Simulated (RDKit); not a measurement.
# [C2HClN3]− (SMILES Clc1cnn[n-]1): levels of theory compared

Wanted: a comparison of 3 runs (MMFF94, UFF, extended Hückel) of [C2HClN3]−. Input form: a Python script.

Program for the calculation: RDKit 2026.09.1.

1 further run of the same task is left out (set aside as unsound or not needed).

### 1 The structure to begin with

[C2HClN3]−: 7 atoms, total charge -1, spin state singlet. SMILES: `Clc1cnn[n-]1`. Geometry: relaxed at GFN2-xTB.

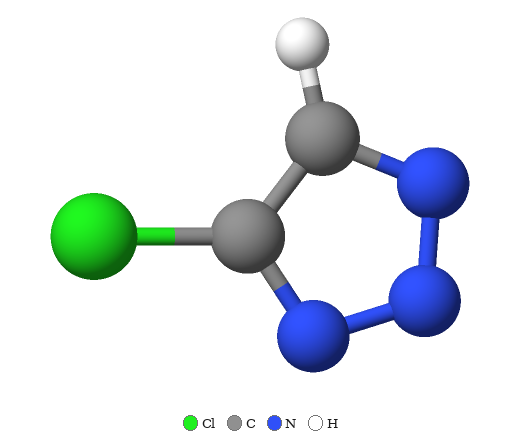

The structure, seen from a chosen angle (chlorine green, carbon grey, nitrogen blue, hydrogen white).

### 2 A single-point energy at MMFF94 (run 1)

The input, mol.sdf:

```

     RDKit          3D

  7  7  0  0  0  0  0  0  0  0999 V2000
   -1.5220   -1.2793    1.3393 Cl  0  0  0  0  0  0  0  0  0  0  0  0
   -0.5833   -0.2354    0.3302 C   0  0  0  0  0  0  0  0  0  0  0  0
    0.7653   -0.3311    0.0268 C   0  0  0  0  0  0  0  0  0  0  0  0
    1.0290    0.6990   -0.7870 N   0  0  0  0  0  0  0  0  0  0  0  0
   -0.0950    1.3678   -0.9560 N   0  0  0  0  0  0  0  0  0  0  0  0
   -1.0954    0.8285   -0.2930 N   0  0  0  0  0  0  0  0  0  0  0  0
    1.5013   -1.0496    0.3397 H   0  0  0  0  0  0  0  0  0  0  0  0
  2  1  1  0
  3  2  2  0
  4  3  1  0
  5  4  2  0
  6  5  1  0
  6  2  1  0
  7  3  1  0
M  CHG  1   6  -1
M  END
$$$$
```

The input, job.py:

```python
# MMFF94 energy with RDKit
import json
import numpy as np
from rdkit import Chem
from rdkit.Chem import AllChem

m = Chem.MolFromMolFile("mol.sdf", removeHs=False)
symbols = [a.GetSymbol() for a in m.GetAtoms()]
start = m.GetConformer().GetPositions().copy()

props = AllChem.MMFFGetMoleculeProperties(m, mmffVariant="MMFF94")
ff = AllChem.MMFFGetMoleculeForceField(m, props)
e = ff.CalcEnergy()
g = np.array(ff.CalcGrad()).reshape(-1, 3)
print(f"MMFF94 energy {e:.5f} kcal/mol, gradient norm {np.linalg.norm(g):.4f} kcal/mol/angstrom")
print("atom  type  charge   gradient")
for i, a in enumerate(symbols):
    print(f"{a:<2}{i + 1:<3} {props.GetMMFFAtomType(i):4d} {props.GetMMFFPartialCharge(i):8.4f}  " + " ".join(f"{c:9.4f}" for c in g[i]))
names = ["Bond", "Angle", "StretchBend", "Oop", "Torsion", "VdW", "Ele"]
terms = []
for name in names:
    for other in names:
        getattr(props, f"SetMMFF{other}Term")(other == name)
    terms.append(AllChem.MMFFGetMoleculeForceField(m, props).CalcEnergy())
    print(f"{name:<12} {terms[-1]:11.5f} kcal/mol")
json.dump(dict(symbols=symbols, start=start.tolist(), energy=e, gradient=g.tolist(), charges_other=[props.GetMMFFPartialCharge(i) for i in range(len(symbols))], atom_types=[str(props.GetMMFFAtomType(i)) for i in range(len(symbols))], energy_term_names=names, energy_terms=terms), open("results.json", "w"))
```

Started as:

```console
$ python job.py
```

The program printed:

```text
MMFF94 energy -0.72575 kcal/mol, gradient norm 74.0358 kcal/mol/angstrom
atom  type  charge   gradient
Cl1     12  -0.1360     0.1807    8.9954   -6.5162
C 2     78   0.4527   -19.9243    0.6770    4.9877
C 3     78   0.1667    31.3821   -6.3587   -4.0107
N 4     76  -0.6500   -46.3977    7.3204    7.5258
N 5     76  -0.3333     0.5413  -16.9161   12.0042
N 6     76  -0.6500    31.7384    5.2178  -12.5184
H 7      5   0.1500     2.4794    1.0642   -1.4725
Bond             1.43230 kcal/mol
Angle            2.77370 kcal/mol
StretchBend     -0.62067 kcal/mol
Oop              0.00000 kcal/mol
Torsion          0.00002 kcal/mol
VdW             -0.12774 kcal/mol
Ele             -4.18338 kcal/mol
```

Run time: 0.16 s. Hardware: 1 thread of Intel Xeon Platinum 8488C (Sapphire Rapids), shared host.

### 3 The energy at UFF (run 2)

mol.sdf is that of step 2.

The input, job.py:

```python
import json
import numpy as np
from rdkit import Chem
from rdkit.Chem import AllChem

m = Chem.MolFromMolFile("mol.sdf", removeHs=False)
symbols = [a.GetSymbol() for a in m.GetAtoms()]
start = m.GetConformer().GetPositions().copy()

ff = AllChem.UFFGetMoleculeForceField(m)
e = ff.CalcEnergy()
g = np.array(ff.CalcGrad()).reshape(-1, 3)
print(f"UFF energy {e:.5f} kcal/mol, gradient norm {np.linalg.norm(g):.4f} kcal/mol/angstrom")
json.dump(dict(symbols=symbols, start=start.tolist(), energy=e, gradient=g.tolist()), open("results.json", "w"))
```

Started as:

```console
$ python job.py
```

The program printed:

```text
UFF energy 40.24468 kcal/mol, gradient norm 39.2560 kcal/mol/angstrom
```

It took 0.16 s on 1 thread of Intel Xeon Platinum 8488C (Sapphire Rapids), shared host.

### 4 Energy and one-electron properties at extended Hückel (run 3)

The input, mol.xyz:

```xyz
7

Cl    -1.521990    -1.279320     1.339330
C     -0.583280    -0.235410     0.330200
C      0.765310    -0.331100     0.026770
N      1.029030     0.699040    -0.787030
N     -0.095010     1.367840    -0.956050
N     -1.095360     0.828500    -0.292950
H      1.501310    -1.049560     0.339720
```

The input, ff.py:

```python
# eht eht with RDKit
import json
import numpy as np
from rdkit import Chem
from rdkit.Chem import AllChem
from rdkit.Chem import rdDetermineBonds
from rdkit.Chem import rdEHTTools

mol = Chem.MolFromXYZFile("mol.xyz")
symbols = [a.GetSymbol() for a in mol.GetAtoms()]
start = mol.GetConformer().GetPositions().copy()

mol.GetAtomWithIdx(0).SetFormalCharge(-1)  # sets the electron count
ok, res = rdEHTTools.RunMol(mol, keepOverlapAndHamiltonianMatrices=True)
if not ok:
    raise RuntimeError("the extended Hueckel run failed")
eps = np.array(res.GetOrbitalEnergies())
nel = res.numElectrons
homo = (nel + 1) // 2 - 1
print(f"{res.numOrbitals} orbitals, {nel} valence electrons, sum of one-electron energies {res.totalEnergy:.4f} eV")
for i in range(max(0, homo - 8), min(len(eps), homo + 4)):
    print(f"{i + 1:4d} {eps[i]:10.4f} eV", "(HOMO)" if i == homo else "(LUMO)" if i == homo + 1 else "")
q = np.array(res.GetAtomicCharges())
print("Mulliken charges:", " ".join(f"{a}{i + 1}={c:+.3f}" for i, (a, c) in enumerate(zip(symbols, q))))
op = res.GetReducedOverlapPopulationMatrix()
pairs = [(k, i, op[i * (i + 1) // 2 + k]) for i in range(len(symbols)) for k in range(i) if abs(op[i * (i + 1) // 2 + k]) > 0.1]
print("reduced overlap populations above 0.1")
for k, i, p in pairs:
    print(f"  {symbols[k]}{k + 1}-{symbols[i]}{i + 1} {p:7.3f}")
json.dump(dict(symbols=symbols, start=start.tolist(), energy=res.totalEnergy * 23.060548, homo=eps[homo], lumo=eps[homo + 1] if homo + 1 < len(eps) else None, orbital_energies=eps.round(4).tolist(), charges_mulliken=q.tolist(), bond_orders=[[k + 1, i + 1, round(p, 4)] for k, i, p in pairs], nel=nel), open("results.json", "w"))
```

Started as:

```console
$ python ff.py
```

The program printed:

```text
25 orbitals, 32 valence electrons, sum of one-electron energies -585.5385 eV
   8   -15.7359 eV
   9   -15.0944 eV
  10   -14.7267 eV
  11   -14.0942 eV
  12   -13.6146 eV
  13   -13.4491 eV
  14   -13.2528 eV
  15   -12.4046 eV
  16   -12.1611 eV (HOMO)
  17    -9.1648 eV (LUMO)
  18    -6.3902 eV
  19     4.0941 eV
Mulliken charges: Cl1=-0.078 C2=+0.583 C3=+0.145 N4=-0.571 N5=-0.445 N6=-0.679 H7=+0.046
reduced overlap populations above 0.1
  Cl1-C2   0.766
  Cl1-C3  -0.108
  C2-C3   1.096
  C2-N4  -0.116
  C3-N4   0.973
  C2-N5  -0.165
  C3-N5  -0.169
  N4-N5   0.877
  C2-N6   0.982
  C3-N6  -0.107
  N4-N6  -0.124
  N5-N6   0.841
  C3-H7   0.803
```

Run time: 0.16 s. Hardware: 1 thread of Intel Xeon Platinum 8488C (Sapphire Rapids), shared host.

Atomic charges (e):

| atom | Mulliken |
| --- | --- |
| Cl1 | -0.078 |
| C2 | +0.583 |
| C3 | +0.145 |
| N4 | -0.571 |
| N5 | -0.445 |
| N6 | -0.679 |
| H7 | +0.046 |

### 5 All runs side by side

| run | level | task | energy (Eh) | largest force (eV/Å) | wall time |
| --- | --- | --- | --- | --- | --- |
| 1 | MMFF94 | energy | -0.001157 | 2.063 | 0.16 s |
| 2 | UFF | energy | 0.064134 | 1.038 | 0.16 s |
| 3 | extended Hückel | properties | -21.518143 | – | 0.16 s |

### 6 Outcome

```
                      quantity         value
run 3: sum of orbital energies  -21.51814 Eh
            run 3: HOMO energy     -12.16 eV
            run 3: LUMO energy      -9.16 eV
          run 3: HOMO–LUMO gap       3.00 eV
```

In words: Force-field and semi-empirical energies have zeros of their own, so their totals don't compare. All runs together took 0.48 s, the longest 0.16 s.
